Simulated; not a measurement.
# Phonons of MgAu in the L11 ordering, part 2 of 2

Question: is the lattice of MgAu in the L11 ordering stable, and if so, what are its coupling constant and resistivity?

DFT PBE, scalar-relativistic, plane waves, PAW.

So far. Step 2 (Relaxation): The largest force is now zero by symmetry and the largest stress component 0.0082 GPa. Step 3 (Relaxing tightly for phonons): The largest force is now zero by symmetry and the largest stress component 5.8e-4 GPa, small enough for phonons. The relaxed cell has a = 3.304, c = 12.418 Å (conventional setting).

The structure was built from a prototype and need not be the compound's stable phase.

## (4) Phonons by linear response: q 2×2×2, k 6×6×6

Couplings are defined for a stable lattice alone, so phonons come first.

File input.yaml:

```yaml
crystal:
  lattice:
    - [3.9472856705, 1.6112225387, 1.6112225387]
    - [1.6112225387, 3.9472856705, 1.6112225387]
    - [1.6112225387, 1.6112225387, 3.9472856705]
  atoms:
    - { symbol: Au, position: [0.0, 0.0, 0.0] }
    - { symbol: Mg, position: [0.5, 0.5, 0.5] }
kpoints:
  mp_grid: { grid: [6, 6, 6] }
hamiltonian:
  xc: pbe
scf:
  occupations: { method: methfessel_paxton, width: 0.2 }
output:
  eigenvalues: true
phonons:
  method: dfpt
  qmesh: [2, 2, 2]
  temperatures: { t_max: 1000, t_step: 50 }
  qpath:
    path:
      - [[0.0, 0.0, 0.0], [0.5, 0.5, 0.5], [0.79794646, 0.20205354, 0.5]]
      - [[0.5, -0.20205354, 0.20205354], [0.5, 0.0, 0.0], [0.0, 0.0, 0.0], [0.35102677, -0.35102677, 0.0]]
      - [[0.64897323, 0.0, 0.35102677], [0.5, 0.0, 0.5], [0.0, 0.0, 0.0]]
    npoints: 10
```

Launch:

```console
dft run input.yaml --threads 4 --pin off --max-ram 8192MiB --backend cpu --events-out ev --progress --plain --runs-dir out
```

Numbers of over 12 decimals in the logs are rounded to 6 here.

The log of the run:

```text
[...]
Crystal: 2 atoms, lattice volume = 39.127 Å³
Basis set: ecut = 420 eV, 775 PW (Γ), exchange–correlation on 64×64×64 points (8 copies of the dense FFT grid, shifted against one another)
Bands: 19, of which v1, the nominal top of the filled ones, is band 15 counted from 1 (14 counted from 0)
Symmetry: 12 space group operations
k-points: 32 of 216
[...]
SCF iter   1: F=—  HF=-15073.880895 eV  |F-HF|=—  |Δ(HF+E_count)|=         —  Δρ=3.38e-3  dr2=6.96e-3  ethr=1.77e-3  ⟨swp⟩=4.9  Hψ=2464  notcnv=0
[...]
SCF iter  10: F=-15073.880349 eV  HF=-15073.880349 eV  |F-HF|=0.00e0  |Δ(HF+E_count)|=  7.28e-12  S|Δr|=    0.00e0  Δρ=4.90e-8  dr2=9.77e-13  ethr=1.00e-12  ⟨swp⟩=6.0  Hψ=2459  notcnv=0
SCF 1 converged in 10 iterations: F = -15073.880349 eV  dr2 = 9.77e-13
[...]
phonons: the bands overlap, so this run is a metal and interpolates without the dipole-dipole term. If the crystal is really an insulator or semiconductor, its LO-TO splitting is missing
NSCF: frozen V_eff on 32 k-points
[...]
DFPT response loops at q = (0, 0, 0) (fractional): preconditioner auto → Kerker (q_TF=auto, 2.595 Å⁻¹) (partly filled bands, converged f_vac=0.000); β = 1.00, the filter's whole step (`scf.mixing.beta` (0.50) is not read by the response loops under this deck's `scf.mixing.preconditioner`; to damp them name `kerker` or `kerker_dos`, under which they read `scf.mixing.beta`, and type it under 1.00, their step now; both keys bind the ground state too); Broyden in place of MSR1
[...]
SCF converged after 10 iterations
Stability not checked: this state was not tested for a lower state beside it, because cold or Methfessel-Paxton smearing, or corrected tetrahedra, fill the levels in a way that the test cannot read (fill_not_monotonic; see scf.lower_state_search)
Free energy (F): -15073.880349 eV
[...]
Internal energy: -15073.875797 eV  (E = F + TS)
E sigma→0 (E₀):  -15073.879211 eV
Entropy (-TS):   -0.004552 eV (-2.276 meV/atom)
Fermi energy:    12.422160 eV
[...]
--- Band table (eV; the first three rows and the last of 32) ---
  k-point 0: bands = [... 11 lower, 7.9169, 8.3371, 8.3371, 13.1350, 16.3373, 23.1522, 23.1522, 24.0932]
  k-point 1: bands = [... 11 lower, 7.9915, 8.1637, 8.3003, 13.6290, 16.9340, 19.3071, 22.1031, 22.6225]
  k-point 2: bands = [... 11 lower, 8.1051, 8.2932, 8.8555, 13.9656, 15.2355, 18.5492, 19.9281, 20.9626]
  k-point 31: bands = [... 11 lower, 7.9069, 7.9375, 8.4283, 8.4283, 21.8972, 22.1655, 22.1655, 25.0196]
--- Phonons (Γ-DFPT): 2 representative perturbations + reference (Σ response iterations 7) ---
  ASR residual: 2.963e-5 → 0.000e0 eV/Å²; symmetrization residual: 5.104e-7 eV/Å²
  ASR residual per site (eV/Å²): 2.96e-5 8.72e-6
  Γ frequencies (cm⁻¹): 0.00 0.00 0.00 144.37 144.37 216.39
--- Phonons (arbitrary-q DFPT): 4 irreducible q on the 2×2×2 mesh ---
  q = [0.0000, 0.0000, 0.0000] (star 1, of the zone-centre solve; hermiticity 4.35e-7, symmetrization 2.07e-12): -0.00 -0.00 0.00 144.37 144.37 216.39
  q = [0.0000, 0.0000, -0.5000] (star 3, 4 solved perturbations in 360 linear systems a pass and spin channel, the states on 112 of 216 k-point pairs; hermiticity 4.92e-7, symmetrization 4.81e-9): 44.16 57.17 69.09 183.45 233.21 243.59
[...]
q = [-0.5000, -0.5000, -0.5000] (star 1, 2 solved perturbations on 68 of 216 k-point pairs; hermiticity 8.49e-9, symmetrization 2.75e-9): 44.83 44.83 81.72 150.99 150.99 267.22
  sum rule: each row above includes the acoustic sum rule's correction from the zone centre's row sums; it moved no ω² by more than (0.33 cm⁻¹)²
  mesh force constants: q→R imaginary residual 3.62e-17; ASR residual 2.963e-5 → 0.000e0 eV/Å²; symmetrization residual 8.882e-16 eV/Å²
  interpolated dispersion: 73 rows × 6 modes
  density of states and harmonic sums: on the 22×22×22 q-mesh, interpolated from the force constants of a 2×2×2 supercell (no non-analytic term)
  largest difference from the sums on the solved wave vectors: F 2.29e-1 eV, S 2.90e-4 and C_V 6.10e-5 eV/K
  zero-point energy: 0.045404 eV/cell   skipped modes (ω ≤ 0): 425, of them read as no rigid motion or as one in doubt: 422 (4.187e-1 modes/cell left out, lowest -43.79 cm⁻¹)   left out of the sums: 6.98e-2 of the cell's modes: C_V's classical limit lies that fraction below 3 k_B per atom; for a crystal, a wire or a layer, F and S can be off by more, and a phonons.interpolated_qmesh denser along its periods is the remedy for the sampling
```

Wall time 17 s (4 threads of Intel Xeon Platinum 8488C (Sapphire Rapids), shared host); peak memory 0.67 GiB; 64 s of CPU time.

Numbers from this step:

```
share of imaginary modes in the plain interpolation between solved wavevectors : 0.0696
highest frequency, solved or plainly interpolated                              : 267.2 cm⁻¹
```

Solved on the 2×2×2 mesh alone; all other wavevectors are interpolated. The phonon branches at the labelled points (cm⁻¹):

```
     point  branch 1  branch 2  branch 3  branch 4  branch 5  branch 6
         Γ         0         0         0       144       144       216
         T        45        45        82       151       151       267
        H2       -26        42        62       202       218       229
jump to H0       -26        42        62       202       218       229
         L        44        57        69       183       233       244
         Γ         0         0         0       144       144       216
        S0       -19        43        60       210       212       230
jump to S2       -19        43        60       210       212       230
         F       -44       -32        60       175       215       231
         Γ         0         0         0       144       144       216
```

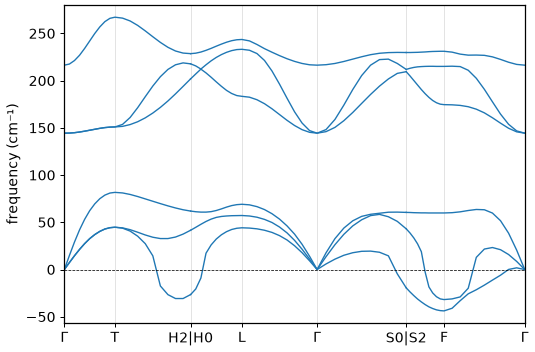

Phonon branches along the path.

Lowest modes at the softest wavevector of the mesh. Modes at q = (0.500, 0.500, 0.000), with each element's share of the kinetic energy (negative means imaginary):

```
mode  frequency (cm⁻¹)  Au %  Mg %
   1             -43.8    88    12
   2             -31.8    93     7
   3              59.9    98     2
   4             174.6     7    93
   5             215.1     7    93
   6             231.1     6    94
```

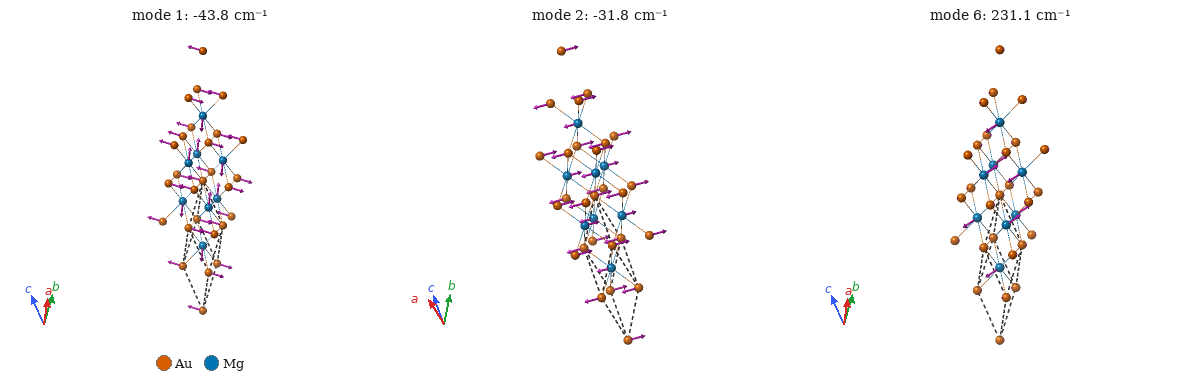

Displacement patterns of modes 1, 2 and 6 at q = (0.500, 0.500, 0.000); arrows are exaggerated. Bonds to atoms that aren't drawn are left out. 2×2×2 cells are drawn. The axes are those of the cell as run, not the conventional ones. Some periodic images of atoms are drawn too.

Among the solved wavevectors the lowest mode, translations apart, is -43.8 cm⁻¹, imaginary.

## (5) Lattice stability: q 3×3×3, k 9×9×9

An imaginary mode on so few k-points may come from the sampling, so the phonons are repeated with another q and k mesh.

input.yaml, as its differences from that of step 4:

```diff
@@ -9,3 +9,3 @@
 kpoints:
-  mp_grid: { grid: [6, 6, 6] }
+  mp_grid: { grid: [9, 9, 9] }
 hamiltonian:
@@ -18,3 +18,3 @@
   method: dfpt
-  qmesh: [2, 2, 2]
+  qmesh: [3, 3, 3]
   temperatures: { t_max: 1000, t_step: 50 }
```

The log of the run:

```text
[...]
Crystal: 2 atoms, lattice volume = 39.127 Å³
Basis set: ecut = 420 eV, 775 PW (Γ), exchange–correlation on 64×64×64 points (8 copies of the dense FFT grid, shifted against one another)
Bands: 19, of which v1, the nominal top of the filled ones, is band 15 counted from 1 (14 counted from 0)
Symmetry: 12 space group operations
k-points: 85 of 729
[...]
SCF iter   1: F=—  HF=-15073.896903 eV  |F-HF|=—  |Δ(HF+E_count)|=         —  Δρ=3.25e-3  dr2=6.74e-3  ethr=1.77e-3  ⟨swp⟩=4.9  Hψ=6533  notcnv=0
[...]
SCF iter  10: F=-15073.896325 eV  HF=-15073.896325 eV  |F-HF|=7.28e-12  |Δ(HF+E_count)|=  3.64e-12  S|Δr|=    0.00e0  Δρ=4.35e-8  dr2=7.50e-13  ethr=1.00e-12  ⟨swp⟩=5.9  Hψ=6485  notcnv=0
SCF 1 converged in 10 iterations: F = -15073.896325 eV  dr2 = 7.50e-13
[...]
SCF converged after 10 iterations
[...]
Free energy (F): -15073.896325 eV
[...]
Internal energy: -15073.894925 eV  (E = F + TS)
E sigma→0 (E₀):  -15073.895975 eV
Entropy (-TS):   -0.001400 eV (-0.700 meV/atom)
Fermi energy:    12.144389 eV
[...]
--- Band table (eV; the first three rows and the last of 85) ---
  k-point 0: bands = [... 11 lower, 7.9170, 8.3345, 8.3345, 13.1329, 16.3351, 23.1507, 23.1507, 24.0918]
  k-point 1: bands = [... 11 lower, 8.0404, 8.1590, 8.3067, 13.3801, 16.5967, 20.8967, 22.5284, 23.2374]
  k-point 2: bands = [... 11 lower, 7.8453, 8.1843, 8.4270, 13.8881, 17.3599, 17.7888, 21.7018, 21.7809]
  k-point 84: bands = [... 11 lower, 7.9612, 8.0273, 8.4008, 8.7074, 20.1042, 21.4652, 21.9471, 24.9927]
[...]
ASR residual: 2.641e-5 → 0.000e0 eV/Å²; symmetrization residual: 1.298e-6 eV/Å²
  ASR residual per site (eV/Å²): 2.64e-5 3.91e-6
  Γ frequencies (cm⁻¹): 0.00 0.00 0.00 149.18 149.18 220.42
--- Phonons (arbitrary-q DFPT): 6 irreducible q on the 3×3×3 mesh ---
[...]
interpolated dispersion: 73 rows × 6 modes
[...]
```

The job ended after 2.5 min (4 threads; peak memory 1.5 GiB).

This step gave:

* share of imaginary modes in the plain interpolation between solved wavevectors: 0.0852
* highest frequency, solved or plainly interpolated: 266.3 cm⁻¹

Solved on the 3×3×3 mesh alone; all other wavevectors are interpolated. Phonon branches along the path, in cm⁻¹:

```
     point  branch 1  branch 2  branch 3  branch 4  branch 5  branch 6
         Γ         0         0         0       149       149       220
         T        48        48        83       152       152       266
        H2       -35        40        62       210       217       226
jump to H0       -35        40        62       210       217       226
         L        39        54        65       186       236       237
         Γ         0         0         0       149       149       220
        S0       -29        41        60       214       216       226
jump to S2       -29        41        60       214       216       226
         F       -54       -27        58       177       217       232
         Γ         0         0         0       149       149       220
```

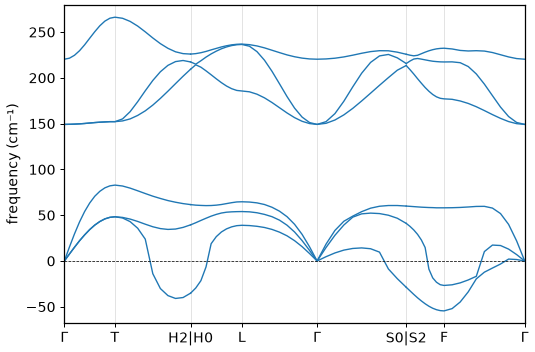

Phonon branches along the path.

Lowest modes at the softest wavevector of the mesh. Modes at q = (0.000, 0.333, 0.333), with each element's share of the kinetic energy (negative means imaginary):

```
mode  frequency (cm⁻¹)  Au %  Mg %
   1             -29.4    92     8
   2             -19.4    92     8
   3              59.2    97     3
   4             171.0     8    92
   5             210.1     5    95
   6             229.5     6    94
```

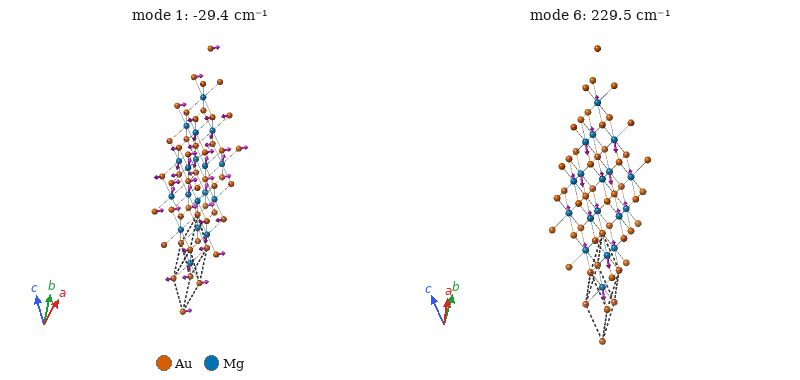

Displacement patterns of modes 1 and 6 at q = (0.000, 0.333, 0.333); arrows are exaggerated. Bonds to atoms that aren't drawn are left out. 2×3×3 cells are drawn. The axes are those of the cell as run, not the conventional ones. Some periodic images of atoms are drawn too.

The modes has structure finer than the step of the table below, so its rows give means over 25 cm⁻¹, whole bins alone (the curve runs from -63.9 to 284 cm⁻¹). Peaks (cm⁻¹: height): Au -24.5: 0.0129, 36.7: 0.0497, 60.8: 0.0856; Mg 181.2: 0.0338, 229.3: 0.0908.

Phonopy on the run's constants, 21x21x21 mesh, Gaussian sigma 2.5 cm⁻¹. Table of modes by wavenumber; means over each step; values in 1/cm⁻¹/cell:

```
wavenumber (cm⁻¹)       Au       Mg
              -50  0.00428   4.6e-4
              -25   0.0114   8.9e-4
                0  0.00778   5.4e-4
               25   0.0323  0.00143
               50   0.0428   7.2e-4
               75   0.0172   3.0e-4
              100   2.6e-6        0
              125        0        0
              150   4.1e-4  0.00770
              175  0.00102   0.0270
              200   5.9e-4   0.0198
              225  0.00209   0.0534
              250   2.2e-4  0.00753
```

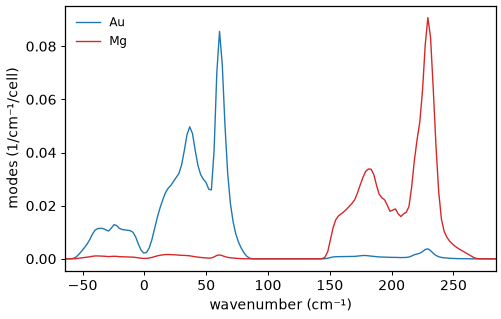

Modes, plotted against wavenumber.

No LO-TO term; unit eigenvectors of the mass-weighted matrix. The modes at Γ (shares of kinetic energy by element, %):

```
mode  frequency (cm⁻¹)  symmetry  Au %  Mg %
   1               0.0   unnamed    89    11
   2               0.0   unnamed    89    11
   3               0.0   unnamed    89    11
   4             149.2        Eu    11    89
   5             149.2        Eu    11    89
   6             220.4       A2u    11    89
```

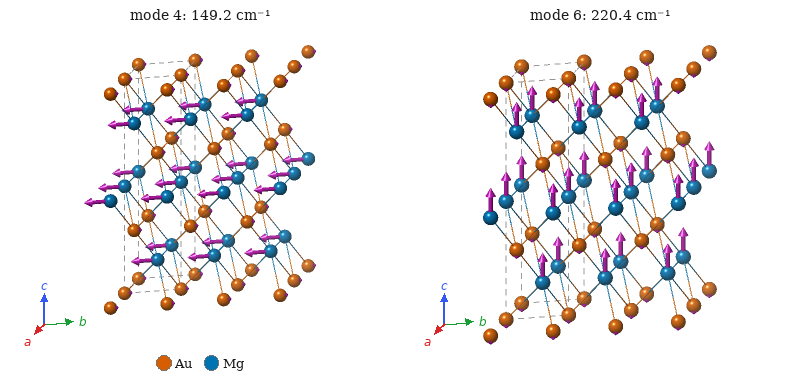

Displacement patterns of modes 4 and 6 at Γ; arrows are exaggerated. Bonds to atoms that aren't drawn are left out. 2×3×1 conventional cells are drawn. Some periodic images of atoms are drawn too.

Among the solved wavevectors the lowest mode, translations apart, is -29.4 cm⁻¹, imaginary.

## (6) Outcome

```
phonon run of the rows without a label of their own : PBE, q 3×3×3, k 9×9×9
softest mode on the q mesh                          : -29.4 cm⁻¹ at q = (0, 0.333, 0.333)
highest frequency, solved or plainly interpolated   : 266 cm⁻¹
```

The lattice is dynamically unstable at this level: a mode at q = (0, 0.333, 0.333) is imaginary, 29.4i cm⁻¹, so no harmonic coupling constant or resistivity is defined for this structure. These meshes are coarse, and single modes of a metal can move by tens of cm⁻¹ with the k mesh. The coarser mesh found an imaginary mode at another wavevector, which this mesh lacks. Spin–orbit coupling, left out here, matters for Au. The structure was built by hand as an ordered model, and its stability against other phases was not tested.

[Logs are printed without paths, hosts, clocks, repeated set-up lines and the standing remarks that a program may print on its own settings, such as how far it seeks lower states.]

[Hosts, paths, dates, database ids (printed as entryN), source tags and the programs' standing remarks are cut or masked in the printed files.]
